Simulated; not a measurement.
## Electronic structure of C2H2N2Si (SMILES N#C[SiH2]C#N) in real space

```yaml
atoms:
  - { symbol: C, position_ang: [-0.6551, 2.2842, -0.9471] }
  - { symbol: C, position_ang: [2.3126, 2.3938, -0.7409] }
  - { symbol: N, position_ang: [-1.5586, 2.3891, -1.6655] }
  - { symbol: N, position_ang: [3.2964, 2.5685, -1.3282] }
  - { symbol: Si, position_ang: [0.7627, 2.1093, 0.2286] }
  - { symbol: H, position_ang: [0.6512, 3.1468, 1.2813] }
  - { symbol: H, position_ang: [0.7759, 0.7302, 0.7716] }
```

Geometry: PBE0-D4/def2-SVP.

Computed with an electronic-structure code, isolated molecule in a Gaussian basis; Kohn-Sham density functional theory, functional PBE0.

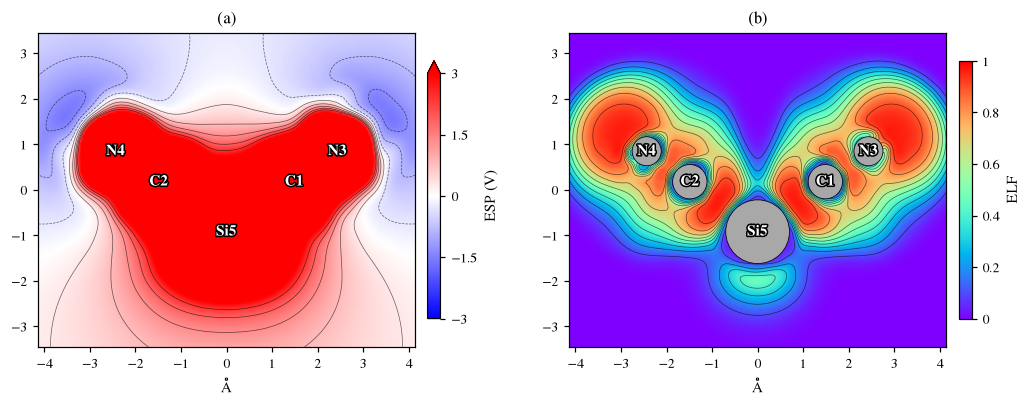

Figure 1. (a) electrostatic potential; (b) ELF on the plane of atoms C1, Si5 and C2. Grey discs cover the atomic cores in the ELF map.

### What do the fields say about this system?

Atoms in the plane: C, N and Si. C–N (1.16 Å): the ELF peaks at about 0.85 between the atoms; a short, multiple covalent bond. C–Si (1.85 Å): the ELF peaks at about 0.95 between the atoms (a covalent bond). The ELF also peaks beside N4 and N3, away from the bonds: lone-pair regions. In this plane, outside the dense part of the molecule, the potential is most negative (−1.6 V) near N3 and N4.

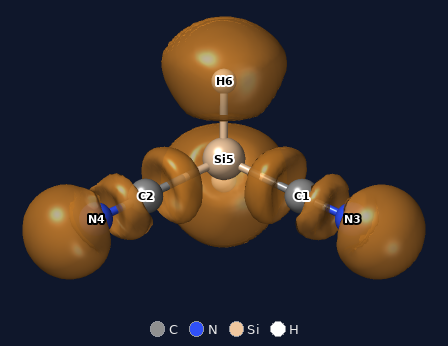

Figure 2. Isosurface of the electron localisation function at 0.8 (orange), seen at an oblique angle. Only the valence region is drawn (cores and ρ < 0.01 e/Å³ removed).

### Where are the electrons localised?

The ELF exceeds this value in two regions between bonded C–N atoms (shared pairs), two regions between bonded C–Si atoms (shared pairs), two regions around hydrogen nuclei and two lobes on N, pointing away from the bonds (lone pairs).

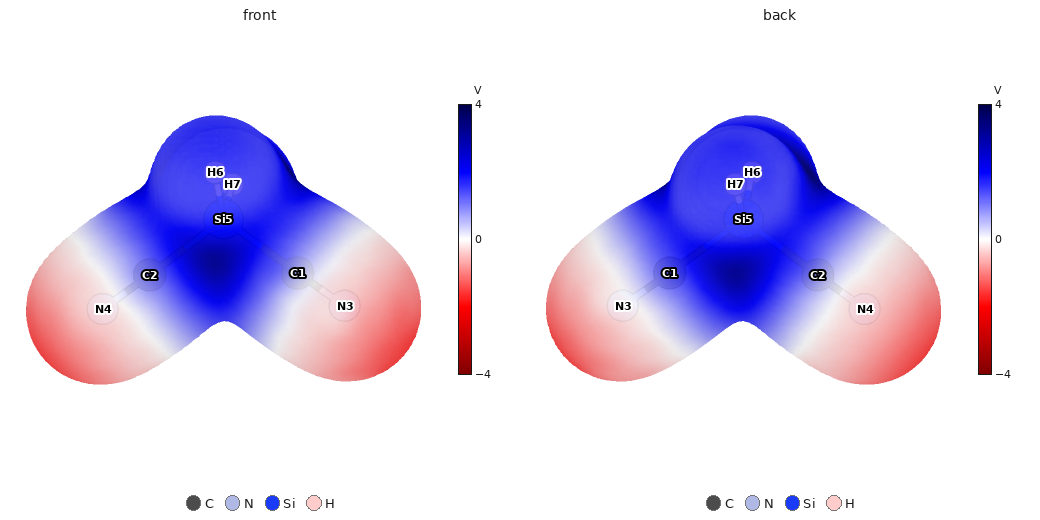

Figure 3. The electrostatic potential painted on the density surface at 0.004 e/bohr³, seen from the front and from behind; red is negative and blue positive.

### Which sites attract a positive test charge, and which a negative one?

A positive charge is drawn to the negative regions and a negative charge to the positive ones. The most negative region (about −1.5 V) lies over N3 and N4, the most positive (about +3.5 V) over Si5.

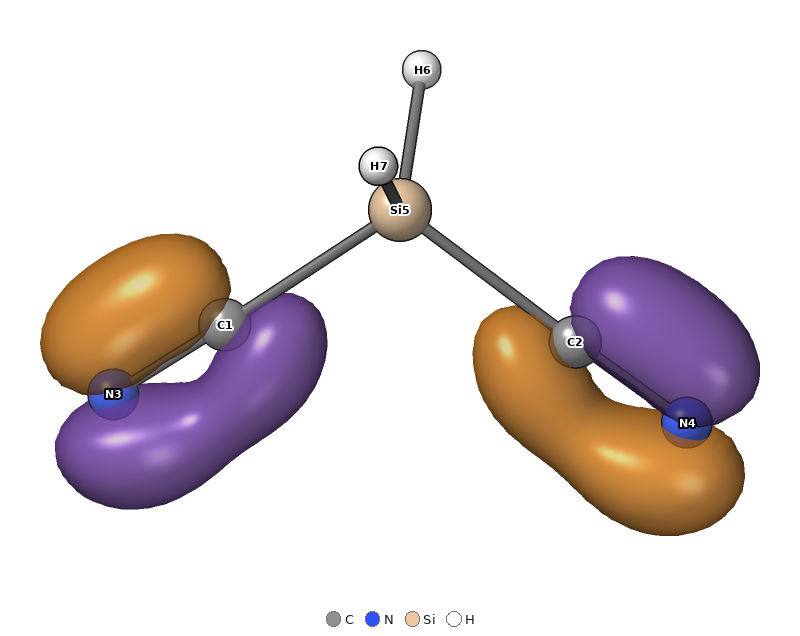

Figure 4. The HOMO−1 at ±0.2 Å⁻³ᐟ² (orange and purple are the two phases), seen at an oblique angle.

### What is the character of this orbital?

By Hirshfeld shares it lies mainly on N4 (about 30 %), N3 (about 30 %), C2 (about 20 %) and C1 (about 20 %). Its energy is −10.47 eV.

The run behind this (7 atoms in its input) took 4.8 s on 2 threads of Arm Neoverse V2. The command was `dft run input.yaml --threads 2 --pin off --max-ram 5220MiB --events-out events.jsonl --progress --plain --runs-dir runs`. The host was shared, and the program was a development build.
